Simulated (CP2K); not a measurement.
**C2H3BrSi (SMILES BrC1=C[SiH2]1) at AM1**

Aim: the vertical singlet–triplet gap of C2H3BrSi at AM1, from 2 runs. 

Program for the calculation: CP2K 2026.2.

3 further runs of the same task are left out: 1 that didn't finish, 2 set aside as unsound or not needed.

## Step 1: The system as given

The species is C2H3BrSi (7 atoms), meant as a singlet with charge 0. SMILES: `BrC1=C[SiH2]1`. Geometry: relaxed at GFN2-xTB.

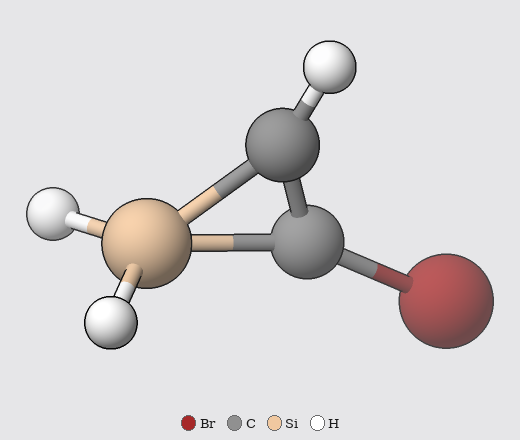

Viewed from a chosen angle; bromine red, carbon grey, silicon light orange, hydrogen white.

## Step 2: Energy and forces at AM1

molecule.xyz

```xyz
7

Br    -1.433670    -2.351440     0.428710
C     -0.418280    -0.764550     0.155850
C      0.831210    -0.392590     0.433750
Si    -0.109050     0.988980    -0.421520
H      1.699240    -0.824730     0.896280
H     -0.652640     2.096720     0.346440
H      0.083180     1.247590    -1.839500
```

mol.inp

```
&GLOBAL
 PROJECT_NAME mol
 RUN_TYPE ENERGY_FORCE
 PRINT_LEVEL MEDIUM
&END GLOBAL

&FORCE_EVAL
 METHOD Quickstep
 &DFT
  &QS
   METHOD AM1
   EPS_DEFAULT 1.0E-10
   &SE
    &COULOMB
     CUTOFF [angstrom] 50
     RC_RANGE [angstrom] 0
    &END COULOMB
    &EXCHANGE
     CUTOFF [angstrom] 50
     RC_RANGE [angstrom] 0
    &END EXCHANGE
   &END SE
  &END QS
  &POISSON
   PERIODIC NONE
   POISSON_SOLVER ANALYTIC
  &END POISSON
  &SCF
   SCF_GUESS ATOMIC
   EPS_SCF 1.0E-07
   MAX_SCF 40
   &OT
    MINIMIZER DIIS
    PRECONDITIONER FULL_SINGLE_INVERSE
   &END OT
   &OUTER_SCF
    EPS_SCF 1.0E-07
    MAX_SCF 5
   &END OUTER_SCF
  &END SCF
  &PRINT
   &MOMENTS
    PERIODIC F
    REFERENCE COM
    MAX_MOMENT 1
   &END MOMENTS
   &MO_CUBES
    NLUMO 3
    NHOMO -1
    WRITE_CUBE F
   &END MO_CUBES
   &HIRSHFELD OFF
   &END HIRSHFELD
  &END PRINT
 &END DFT
 &SUBSYS
  &CELL
   ABC 11.1 12.4 10.7
   PERIODIC NONE
  &END CELL
  &TOPOLOGY
   COORD_FILE_NAME molecule.xyz
   COORD_FILE_FORMAT XYZ
   &CENTER_COORDINATES
   &END CENTER_COORDINATES
  &END TOPOLOGY
 &END SUBSYS
 &PRINT
  &FORCES ON
  &END FORCES
 &END PRINT
&END FORCE_EVAL
```

On the command line:

```console
$ OMP_NUM_THREADS=1 cp2k.psmp -i mol.inp -o mol.out
```

The program printed:

```text
CP2K| version string:                                       CP2K version 2026.2
[...]
 GLOBAL| Method name                                                        CP2K
[...]
 GLOBAL| Run type                                                   ENERGY_FORCE
[...]
                             - Atoms:                                          7
[...]
                             - Spherical basis functions:                     19
[...]
 Number of electrons:                                                         22
[...]
     1 OT DIIS     0.80E-01    0.0     0.39848577       -22.4791781245 -2.25E+01
[...]
    20 OT DIIS     0.80E-01    0.0     0.00000009       -26.9003458679 -1.10E-12
  *** SCF run converged in    20 steps ***
  Core-core repulsion energy [eV]:                           1066.33771347798302
  Core Hamiltonian energy [eV]:                             -1156.37848530053770
  Two-electron integral energy [eV]:                        -1283.90973092828540
  Electronic energy [eV]:                                   -1798.33335076468052
  Total energy [eV]:                                         -731.99563728669750
  Atomic reference energy [eV]:                               734.59566245449298
  Heat of formation [kcal/mol]:                                59.95800949655031
[...]
 SE_DIPOLE| Moment [Debye]         -0.77150002      -1.60981721       0.36545149
 SE_DIPOLE| Derivative [a.u.]       0.00000000       0.00000000       0.00000000
 *** WARNING in qs_scf_post_se.F:140 :: Printing of MO cube files not ***
 *** implemented for Semi-Empirical method.                           ***
 ENERGY| Total FORCE_EVAL ( QS ) energy [hartree]            -26.900345867942285
 FORCES| Atomic forces [hartree/bohr]
 FORCES|   Atom     x               y               z               |f|
 FORCES|      1  2.02631299E-02  3.75044516E-02 -7.69285197E-03   4.33169516E-02
 FORCES|      2 -2.66200845E-04 -1.32922173E-02  5.02948774E-03   1.42144170E-02
 FORCES|      3 -2.63542987E-02  9.85795255E-03 -1.27112903E-02   3.08756407E-02
 FORCES|      4  2.38750096E-03 -3.44386647E-02  1.39829843E-02   3.72457466E-02
 FORCES|      5  2.50784188E-03  1.01736073E-03  4.08174426E-04   2.73695088E-03
 FORCES|      6  1.07254081E-03 -6.99589467E-04 -6.80541653E-04   1.45014005E-03
 FORCES|      7  3.89486009E-04  5.07065474E-05  1.66403739E-03   1.70976342E-03
 FORCES| Sum     9.71445147E-17  0.00000000E+00  1.38777878E-17
 FORCES| Total atomic force                                       9.81307787E-17
[...]
```

Run time: 1.9 s. Hardware: 1 thread of Intel Xeon Platinum 8488C (Sapphire Rapids), shared host; peak memory 0.19 GiB.

## Step 3: The triplet

molecule.xyz is that of step 2.

gas.inp

```
&GLOBAL
    PROJECT gas
    RUN_TYPE ENERGY_FORCE
    PRINT_LEVEL MEDIUM
&END GLOBAL

&FORCE_EVAL
    METHOD QS
    &DFT
        MULTIPLICITY 3
        UNRESTRICTED_KOHN_SHAM T
        ! Quickstep
        &QS
            METHOD AM1
            EPS_DEFAULT 1.0E-10
            &SE
                &COULOMB
                    CUTOFF [angstrom] 50
                    RC_RANGE [angstrom] 0
                &END COULOMB
                &EXCHANGE
                    CUTOFF [angstrom] 50
                    RC_RANGE [angstrom] 0
                &END EXCHANGE
            &END SE
        &END QS
        ! no periodic images
        &POISSON
            PERIODIC NONE
            POISSON_SOLVER ANALYTIC
        &END POISSON
        &SCF
            SCF_GUESS ATOMIC
            EPS_SCF 1.0E-07
            MAX_SCF 30
            &OT
                MINIMIZER CG
                PRECONDITIONER FULL_ALL
            &END OT
            &OUTER_SCF
                EPS_SCF 1.0E-07
                MAX_SCF 8
            &END OUTER_SCF
        &END SCF
        ! extra output
        &PRINT
            &MOMENTS
                PERIODIC F
                REFERENCE COM
                MAX_MOMENT 1
            &END MOMENTS
            &MO_CUBES
                NLUMO 3
                NHOMO -1
                WRITE_CUBE F
            &END MO_CUBES
            &HIRSHFELD OFF
            &END HIRSHFELD
        &END PRINT
    &END DFT
    &SUBSYS
        ! vacuum box
        &CELL
            ABC 11.1 12.4 10.7
            PERIODIC NONE
        &END CELL
        &TOPOLOGY
            COORD_FILE_NAME molecule.xyz
            COORD_FILE_FORMAT XYZ
            &CENTER_COORDINATES
            &END CENTER_COORDINATES
        &END TOPOLOGY
    &END SUBSYS
    ! extra output
    &PRINT
        &FORCES ON
        &END FORCES
    &END PRINT
&END FORCE_EVAL
```

On the command line:

```console
$ OMP_NUM_THREADS=1 cp2k.psmp gas.inp > gas.out
```

The program printed:

```text
CP2K| version string:                                       CP2K version 2026.2
[...]
 GLOBAL| Method name                                                        CP2K
[...]
 GLOBAL| Run type                                                   ENERGY_FORCE
[...]
                             - Atoms:                                          7
[...]
                             - Spherical basis functions:                     19
[...]
 Number of electrons:                                                         12
[...]
     1 OT CG       0.15E+00    0.0     0.20935344       -22.7050555601 -2.27E+01
[...]
    12 OT CG       0.11E+01    0.0     0.00000004       -26.8185257598 -2.85E-12
  *** SCF run converged in    12 steps ***
  Core-core repulsion energy [eV]:                           1066.33771347798302
  Core Hamiltonian energy [eV]:                             -1153.16966809934138
  Two-electron integral energy [eV]:                        -1285.87448859186020
  Electronic energy [eV]:                                   -1796.10691239527137
  Total energy [eV]:                                         -729.76919891728846
  Atomic reference energy [eV]:                               734.59566245449298
  Heat of formation [kcal/mol]:                               111.30090207697069
[...]
 SE_DIPOLE| Moment [Debye]         -0.41027936      -1.64866663       0.50270703
 SE_DIPOLE| Derivative [a.u.]       0.00000000       0.00000000       0.00000000
 *** WARNING in qs_scf_post_se.F:140 :: Printing of MO cube files not ***
 *** implemented for Semi-Empirical method.                           ***
 ENERGY| Total FORCE_EVAL ( QS ) energy [hartree]            -26.818525759816051
 FORCES| Atomic forces [hartree/bohr]
 FORCES|   Atom     x               y               z               |f|
 FORCES|      1  2.76573495E-02  4.79591900E-02 -9.28833639E-03   5.61363169E-02
 FORCES|      2 -1.55021448E-01 -6.47389453E-02 -2.72282703E-02   1.70188599E-01
 FORCES|      3  1.21018117E-01  5.23299153E-02  2.05026912E-02   1.33432249E-01
 FORCES|      4  3.09706666E-03 -3.60950897E-02  1.48595451E-02   3.91567798E-02
 FORCES|      5  2.15226957E-03  1.77983614E-03  6.17963704E-05   2.79354609E-03
 FORCES|      6  5.22377702E-04 -5.43434478E-04  5.24962303E-04   9.18577659E-04
 FORCES|      7  5.74267319E-04 -6.91471903E-04  5.67611725E-04   1.06306134E-03
 FORCES| Sum    -2.56739074E-16  2.91433544E-16  3.05311332E-16
 FORCES| Total atomic force                                       4.94027805E-16
[...]
```

It took 2.7 s on 1 thread of Intel Xeon Platinum 8488C (Sapphire Rapids), shared host; peak memory 0.19 GiB.

## Step 4: Summary of results

Level: AM1.

| quantity | value |
| --- | --- |
| singlet: total energy | -26.90035 Eh |
| singlet: dipole moment | 1.82 D |
| singlet: heat of formation at this unrelaxed shape | 60.0 kcal/mol |
| singlet: largest force on an atom | 2.227 eV/Å |
| triplet: total energy | -26.81853 Eh |
| triplet: dipole moment | 1.77 D |
| triplet: heat of formation at this unrelaxed shape | 111.3 kcal/mol |
| triplet: largest force on an atom | 8.751 eV/Å |
| vertical energy of the triplet above the singlet | 2.226 eV |

What this shows: At this shape the triplet lies 2.23 eV (51 kcal/mol) above the singlet. The largest force (singlet) is 2.23 eV/Å: the shape isn't a stationary point for this species at this level.
